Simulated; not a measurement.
# Random rock-salt alloy of NbC and TiC (64 atoms) in motion

Aim: follow random rock-salt alloy of NbC and TiC (64 atoms) for a short time with forces from DFT, then look at structure and electrons in the last frame.

Calculated with an electronic-structure code; Kohn-Sham DFT, PBE, PAW (set soft_2), plane waves.

**1. The structure**

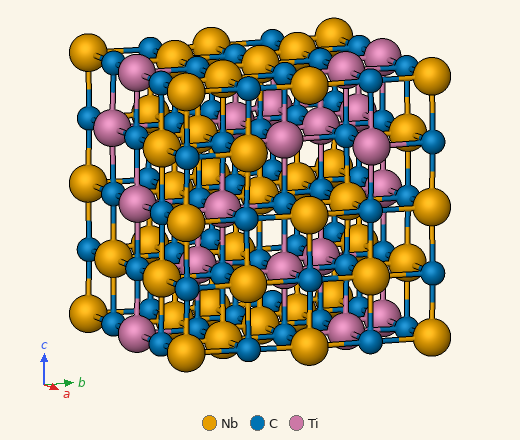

Start, viewed slightly off an axis; niobium orange, carbon blue, titanium pink. Some periodic images of atoms are drawn too.

The cell holds 64 atoms: 20 Nb, 32 C and 12 Ti. Cell: a = 8.834 Å, b = 8.834 Å, c = 8.834 Å, α = 90.0°, β = 90.0°, γ = 90.0°. It derives from NbC (rock-salt) and TiC, repeated 2×2×2. Rock-salt NbC, 2 x 2 x 2 conventional cells, 12 of 32 Nb sites given to Ti at random (x = 0.375), lattice by Vegard's rule (a = 4.417 Å); not relaxed, displaced by a Gaussian of 0.02 Å.

What the set-up can't give: The host structure and its lattice constant were typed by rule, without a check against the phase diagram.

**2. Dynamics started at 900 K**

A Langevin thermostat couples each atom to a heat bath, at the price of damped dynamics. The time step is 1.0 fs.

The input, input.yaml:

```yaml
crystal:
  lattice:
    - [8.8336, 0.0, 0.0]
    - [0.0, 8.8336, 0.0]
    - [0.0, 0.0, 8.8336]
  atoms:
    - { symbol: Nb, position: [0.00199, 0.99924, 0.00135] }
    - { symbol: C, position: [0.25231, 0.00284, 0.999] }
    - { symbol: Nb, position: [0.99948, 0.25152, 0.2509] }
    - { symbol: C, position: [0.25247, 0.25115, 0.25301] }
    [... 54 atom lines left out ...]
    - { symbol: Ti, position: [0.4967, 0.74877, 0.75087] }
    - { symbol: C, position: [0.75345, 0.74982, 0.75156] }
    - { symbol: Ti, position: [0.75098, 0.49884, 0.75094] }
    - { symbol: C, position: [0.50068, 0.50038, 0.749] }
    - { symbol: Nb, position: [0.74997, 0.75794, 0.49974] }
    - { symbol: C, position: [0.50022, 0.74924, 0.50379] }
kpoints:
  mp_grid: { grid: [1, 1, 1] }
hamiltonian:
  xc: pbe
scf:
  occupations: { method: gaussian, width: 0.05 }
output:
  forces: true
md:
  timestep: 1.0
  n_steps: 57
  ensemble: nvt_langevin
  temperature: 900
  initial_velocities: maxwell_boltzmann
  seed: 2555
```

Started as:

```sh
> dft run input.yaml --threads 8 --pin off --max-ram 15872MiB --backend cpu --events-out ev --progress --plain --runs-dir out
```

Elapsed: 2.3 min, on 8 threads of Arm Neoverse V1, shared host; peak memory 1.1 GiB.

The program notes that it switched symmetry off.

The trajectory, sampled:

| time (fs) | T (K) | potential (meV/atom) |
| --- | --- | --- |
| 0.0 | 886 | 0.0 |
| 4.0 | 799 | 9.1 |
| 8.0 | 624 | 33.9 |
| 11.0 | 495 | 53.7 |
| 15.0 | 396 | 68.5 |
| 19.0 | 448 | 64.2 |
| 23.0 | 563 | 50.4 |
| 27.0 | 649 | 39.2 |
| 30.0 | 655 | 40.3 |
| 34.0 | 522 | 53.9 |
| 38.0 | 442 | 67.6 |
| 42.0 | 446 | 70.6 |
| 46.0 | 579 | 61.8 |
| 49.0 | 655 | 53.4 |
| 53.0 | 713 | 45.1 |
| 57.0 | 706 | 42.5 |

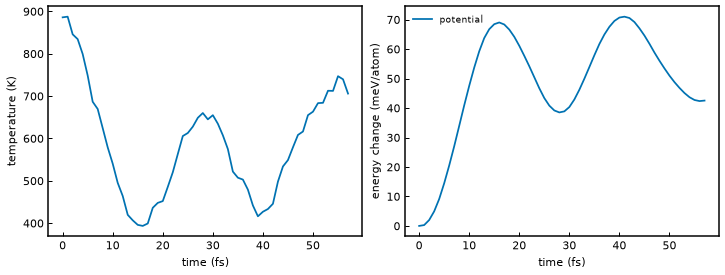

Temperature and energies against time.

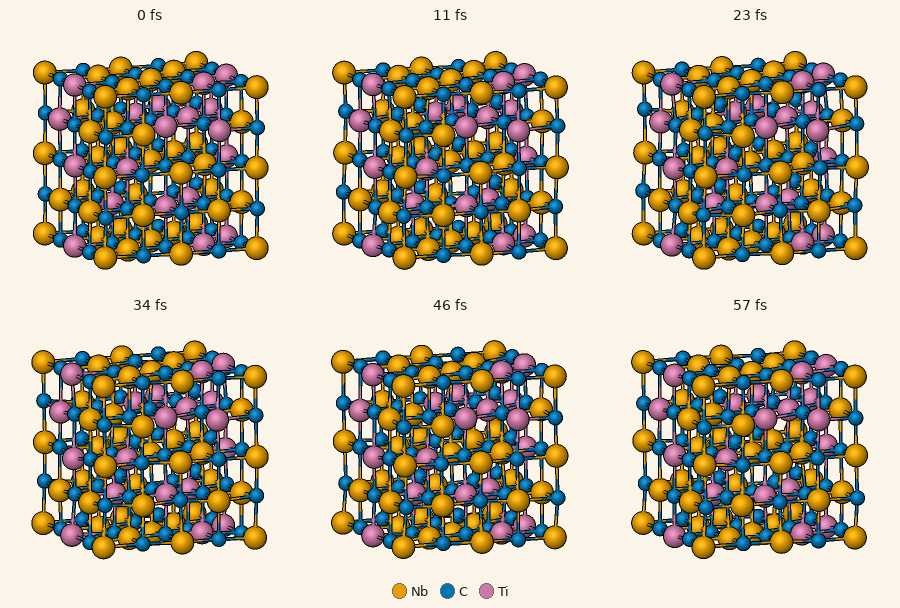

6 frames of the run.

Mean square displacement from the first frame to the last: Nb 0.015 Å², C 0.013 Å², Ti 0.011 Å².

Mean square displacement against time lag:

```csv
time lag (fs),C (Å²),Nb (Å²),Ti (Å²)
1.0,1.3e-4,1.4e-5,3.8e-5
3.0,0.00111,1.2e-4,3.3e-4
5.0,0.00295,3.4e-4,8.9e-4
8.0,0.00696,8.4e-4,0.00214
9.0,0.00854,0.00106,0.00265
11.0,0.0119,0.00155,0.00375
13.0,0.0154,0.00211,0.00495
16.0,0.0205,0.00305,0.00682
18.0,0.0237,0.00373,0.00806
20.0,0.0266,0.00444,0.00924
22.0,0.0292,0.00516,0.0103
24.0,0.0315,0.00588,0.0113
26.0,0.0333,0.00660,0.0121
29.0,0.0353,0.00765,0.0130
```

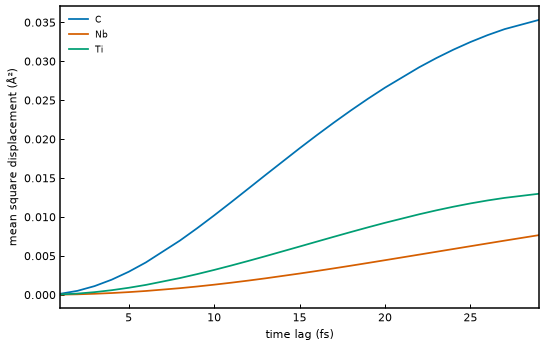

Mean square displacement against time lag.

Over the second half of 57 fs the temperature averages 586 K with swings of 101 K r.m.s. From first frame to last Nb has the largest mean square displacement, 0.015 Å² at the end; the farthest move is 0.21 Å. The mean temperature of 586 K lies well off the 900 K of the input, so the thermostat hasn't yet brought the run to equilibrium. The run spans 0.06 ps, too short for its means to be equilibrium values.

**3. Structure statistics late in the run**

The g(r) is a mean over the second half; what follows it is taken at the last frame.

Density 6.79 g/cm³, 10.77 Å³ an atom.

Mean of 16 frames. Pair distribution functions g(r), in bins of 0.2 Å:

```csv
r (Å),total,C-C,C-Nb,C-Ti,Nb-Nb,Nb-Ti,Ti-Ti
1.90,0.05,0.00,0.06,0.20,0.00,0.00,0.00
2.10,2.62,0.00,4.73,6.08,0.00,0.00,0.00
2.30,2.46,0.00,5.42,4.12,0.00,0.00,0.00
2.50,0.14,0.00,0.26,0.30,0.00,0.00,0.00
2.70,0.00,0.00,0.00,0.00,0.00,0.00,0.00
2.90,0.49,1.12,0.00,0.00,0.28,1.34,0.65
3.10,3.79,7.36,0.00,0.00,7.64,8.12,7.15
3.30,1.00,2.06,0.00,0.00,2.33,1.45,2.37
3.50,0.05,0.01,0.07,0.10,0.00,0.00,0.00
3.70,0.90,0.00,1.84,1.75,0.00,0.00,0.00
3.90,1.32,0.00,2.65,2.60,0.00,0.00,0.00
4.10,0.08,0.02,0.12,0.22,0.00,0.00,0.00
4.30,0.58,1.12,0.00,0.00,1.17,1.20,1.29
4.50,0.71,1.45,0.01,0.00,1.47,1.37,1.25
4.70,0.37,0.05,0.62,0.79,0.04,0.01,0.20
4.90,2.79,0.00,5.69,5.42,0.00,0.00,0.00
5.10,1.11,0.07,2.08,2.23,0.13,0.05,0.24
5.30,1.61,3.21,0.04,0.01,3.06,3.35,2.94
5.50,1.82,3.62,0.00,0.00,3.73,3.66,3.46
5.70,0.06,0.14,0.00,0.00,0.03,0.13,0.14
5.90,0.00,0.00,0.00,0.00,0.02,0.00,0.00
6.10,0.39,0.80,0.00,0.00,0.68,0.93,0.56
6.30,0.92,1.77,0.04,0.12,1.56,2.03,1.36
6.50,1.18,0.06,2.34,2.16,0.13,0.08,0.03
6.70,1.69,0.08,3.29,3.29,0.02,0.10,0.22
6.90,1.29,2.38,0.19,0.29,2.58,2.19,1.97
7.10,1.10,1.72,0.41,0.47,1.58,1.97,1.82
7.30,1.29,0.04,2.58,2.47,0.01,0.05,0.05
```

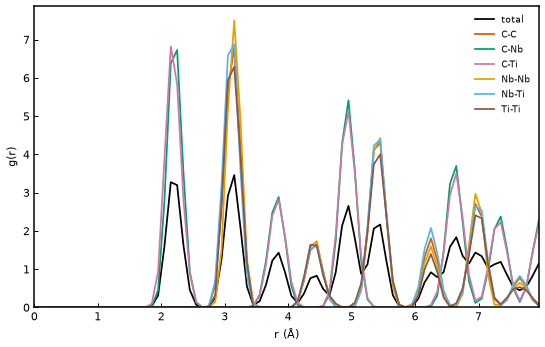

Pair distribution functions, lightly smoothed.

Bonds by pair of elements; cutoffs follow the first minimum of g(r), held within bounds set by covalent radii, and pairs that aren't listed don't count as bonded:

```
pair A-B  cutoff (Å)  bonds  mean length (Å)  spread (Å)  shortest (Å)  B about A  A about B
    C-Nb        2.81    120             2.22       0.073          2.01       3.75          6
    C-Ti        2.77     72             2.20       0.084          2.03       2.25          6
```

How many atoms have how many bonded neighbours:

```
element  mean   6
      C     6  32
     Nb     6  20
     Ti     6  12
```

Bond angles, per cent of each kind in bins of 5°:

```
angle (°)  C-Nb-C  Nb-C-Ti  Nb-C-Nb  C-Ti-C  Ti-C-Ti
    80–85     4.3      7.0      3.2     5.0      4.5
    85–90    37.3     34.6     34.4    33.9     31.8
    90–95    35.0     35.5     38.2    36.7     34.8
   95–100     3.3      3.5      3.8     4.4      7.6
  100–105     0.0      0.0      0.0     0.0      0.0
  105–110     0.0      0.0      0.0     0.0      0.0
  110–115     0.0      0.0      0.0     0.0      0.0
  115–120     0.0      0.0      0.0     0.0      0.0
  120–125     0.0      0.0      0.0     0.0      0.0
  125–130     0.0      0.0      0.0     0.0      0.0
  130–135     0.0      0.0      0.0     0.0      0.0
  135–140     0.0      0.0      0.0     0.0      0.0
  140–145     0.0      0.0      0.0     0.0      0.0
  145–150     0.0      0.0      0.0     0.0      0.0
  150–155     0.0      0.0      0.0     0.0      0.0
  155–160     0.0      0.0      0.0     0.0      0.0
  160–165     0.0      0.0      0.0     0.0      0.0
  165–170     0.3      0.9      0.0     0.6      1.5
  170–175     7.0      8.3      8.1     7.8     12.1
  175–180    12.7     10.1     12.4    11.7      7.6
```

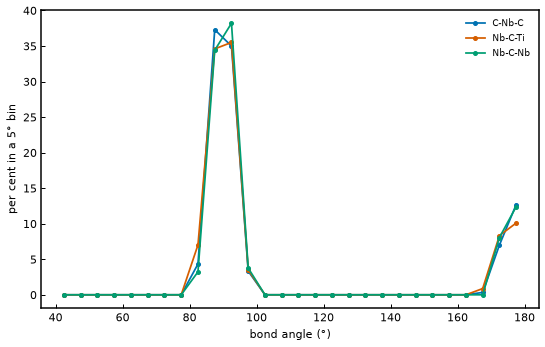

Distributions of the most common bond angles.

Bond angles (no mean is given where the spread exceeds 20°):

```
  angle  count  mean (°)  spread (°)
 C-Nb-C    300         -           -
Nb-C-Ti    228         -           -
Nb-C-Nb    186         -           -
 C-Ti-C    180         -           -
Ti-C-Ti     66         -           -
```

For some of the pairs, g(r) has its first main peak near 3.12 Å (C-C), 2.21 Å (C-Nb), 2.18 Å (C-Ti), 3.14 Å (Nb-Nb), 3.11 Å (Nb-Ti) and 3.12 Å (Ti-Ti). By these cutoffs all C atoms have 6, all Nb atoms have 6 and all Ti atoms have 6 bonded neighbours.

**4. Single point at the last frame**

The last frame is solved once more, with the analyses that the dynamics left out.

The input, input.yaml:

```yaml
crystal:
  lattice:
    - [8.8336, 0.0, 0.0]
    - [0.0, 8.8336, 0.0]
    - [0.0, 0.0, 8.8336]
  atoms:
    - { symbol: Nb, position: [0.99266, 0.99149, 0.0038] }
    - { symbol: C, position: [0.24709, 0.00123, 0.00636] }
    - { symbol: Nb, position: [0.99871, 0.2448, 0.25058] }
    - { symbol: C, position: [0.2537, 0.2582, 0.24692] }
    [... 54 atom lines left out ...]
    - { symbol: Ti, position: [0.50866, 0.74627, 0.73989] }
    - { symbol: C, position: [0.75614, 0.74232, 0.76021] }
    - { symbol: Ti, position: [0.75769, 0.49549, 0.73585] }
    - { symbol: C, position: [0.50269, 0.5063, 0.74186] }
    - { symbol: Nb, position: [0.74591, 0.73812, 0.50891] }
    - { symbol: C, position: [0.49758, 0.74099, 0.49572] }
kpoints:
  mp_grid: { grid: [2, 2, 2] }
hamiltonian:
  xc: pbe
scf:
  occupations: { method: gaussian, width: 0.05 }
output:
  forces: true
  stress: true
  populations: intrinsic
  dos:
    method: { smearing: { sigma: 0.08 } }
    de: 0.1
    projected: { site_lists: { C: [C], Nb: [Nb], Ti: [Ti] } }
  eigenvalues: true
  write_density: true
  write_potential: true
  volumetric_format: npy
  elf: true
```

Wall time 56 s (8 threads); peak memory 7.8 GiB; 7.2 min of CPU time.

The run gave:

- free energy: -129109.0627 eV
- free energy per atom: -2017.3291 eV/atom
- SCF cycles: 8
- pressure: 6.048 GPa
- r.m.s. force component: 0.7911 eV/Å
- longest force: 3.124 eV/Å
- Fermi energy: 17.47 eV
- levels partly filled by over 2 per cent: 25

Length of the force by element:

```
element  coordination  atoms  mean length of the force (eV/Å)  spread  least  most
      C           all     32                             1.33   0.481  0.556  2.47
     Nb           all     20                             1.24   0.635  0.297  3.12
     Ti           all     12                             1.12   0.400  0.443  1.69
```

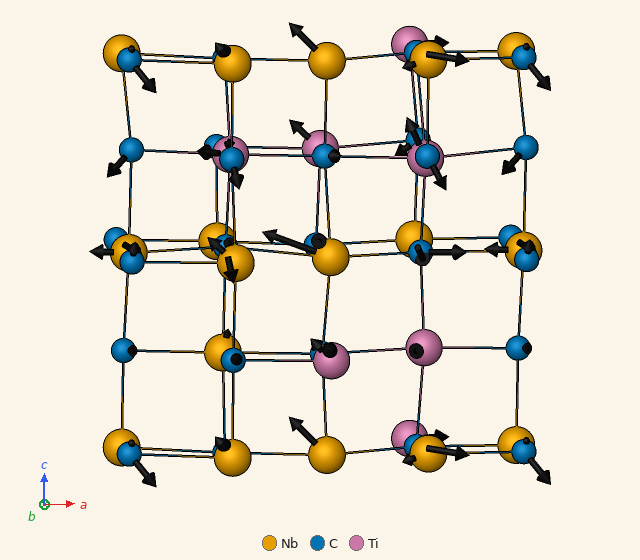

Forces as arrows; the longest in the cell is 3.12 eV/Å. Drawn is a slice 4 Å thick, seen along the normal of the ac plane.

Intrinsic-atomic-orbital charges by element:

| element | coordination | atoms | mean charge (e) | spread | least | most |
| --- | --- | --- | --- | --- | --- | --- |
| C | all | 32 | -0.715 | 0.0285 | -0.770 | -0.663 |
| Nb | all | 20 | 0.643 | 0.0203 | 0.609 | 0.681 |
| Ti | all | 12 | 0.833 | 0.0139 | 0.799 | 0.852 |

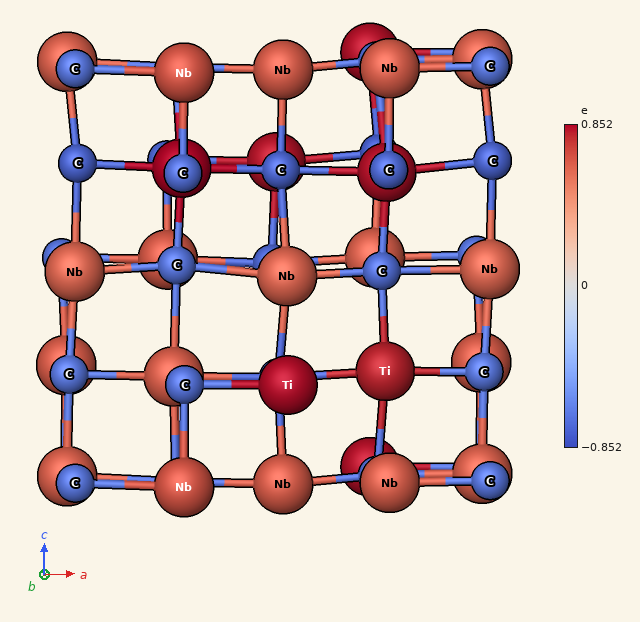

Atoms coloured by intrinsic-atomic-orbital charge. Drawn is a slice 4 Å thick, seen along the normal of the ac plane.

Charge against the make-up of the first shell:

```csv
Nb neighbours of C,atoms,mean charge (e)
2,5,-0.754
3,9,-0.728
4,9,-0.712
5,7,-0.684
6,2,-0.674
```

States in the cell by windows of 1 eV, zero at the Fermi level; the larger projections on atomic orbitals stand beside the total:

```csv
from (eV),to (eV),total,C p,Nb d,Ti d,C s
-18,-14,0.0,0.0,0.0,0.0,0.0
-14,-13,0.3,0.0,0.0,0.0,0.1
-13,-12,4.6,0.1,0.1,0.0,1.8
-12,-11,22.8,0.4,4.9,0.8,11.8
-11,-10,34.0,0.5,5.9,2.4,21.7
-10,-9,2.4,0.0,0.1,0.1,2.0
-9,-8,0.0,0.0,0.0,0.0,0.0
-8,-7,1.0,0.4,0.3,0.1,0.0
-7,-6,10.9,4.8,3.7,0.7,0.3
-6,-5,29.6,14.3,9.5,2.0,0.7
-5,-4,53.0,26.8,18.4,4.3,0.9
-4,-3,61.9,29.7,19.0,10.5,0.8
-3,-2,28.2,13.8,6.2,7.2,0.4
-2,-1,10.5,5.7,3.0,1.6,0.0
-1,0,18.2,5.9,7.7,4.0,0.1
0,1,24.7,5.4,10.5,7.7,0.4
1,2,47.6,7.4,19.2,19.3,0.7
```

The curve was stored every 0.10 eV, coarse against its broadening of 0.08 eV, so these counts are rough.

The stored curve holds about 277 of the 532 electrons; the rest, give or take the few that broadening carries across the Fermi level, lie in deeper levels below its range.

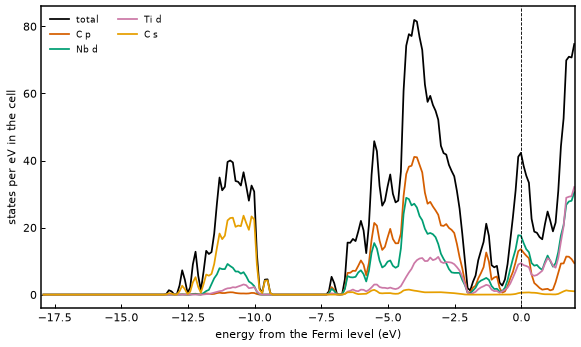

Total and projected density of states, with the broadening of the input.

The levels nearest the highest filled one (over half full), pooled over k-points and spins:

| level less the highest filled one (eV) | occupation |
| --- | --- |
| -0.0145 | 1.41 |
| -0.0144 | 1.41 |
| -0.0058 | 1.23 |
| -0.002 | 1.15 |
| -9.0e-4 | 1.12 |
| 0 | 1.10 |
| 0.0089 | 0.902 |
| 0.0281 | 0.506 |
| 0.0402 | 0.313 |
| 0.046 | 0.241 |
| 0.0461 | 0.239 |
| 0.0493 | 0.205 |

Mean intrinsic-atomic-orbital charges: C -0.71, Nb +0.64, Ti +0.83 e. The charge on C changes by +0.021 e for each Nb neighbour that takes the place of another kind, on average.

**5. What came out**

```json
{"mean temperature, second half": "585.5 K", "temperature swing, second half": "101.2 K", "free energy per atom": "-2017.3291 eV/atom", "density": "6.786 g/cm³", "pressure": "6.048 GPa", "r.m.s. force component": "0.7911 eV/Å", "wall time of the 2 DFT runs": "3.2 min"}
```

What this shows: Over the second half of 57 fs the temperature averages 586 K with swings of 101 K r.m.s. The mean temperature of 586 K lies well off the 900 K of the input, so the thermostat hasn't yet brought the run to equilibrium. The run spans 0.06 ps, too short for its means to be equilibrium values. By these cutoffs all C atoms have 6, all Nb atoms have 6 and all Ti atoms have 6 bonded neighbours. 25 levels are partly filled, by over 2 % (on the run's k-points): no clear gap opens at this level.

Caveats: The dynamics ran on a 1×1×1 mesh and the single point on 2×2×2, so their forces and energies differ by that too. The pressure of 6.0 GPa is that of one thermal frame at a volume set beforehand, without the kinetic term.

[Logs are printed without paths, hosts, clocks, repeated set-up lines and the standing remarks that a program may print on its own settings, such as how far it seeks lower states.]

[Hosts, paths, dates, database ids (printed as entryN), source tags and the programs' standing remarks are cut or masked in the printed files.]
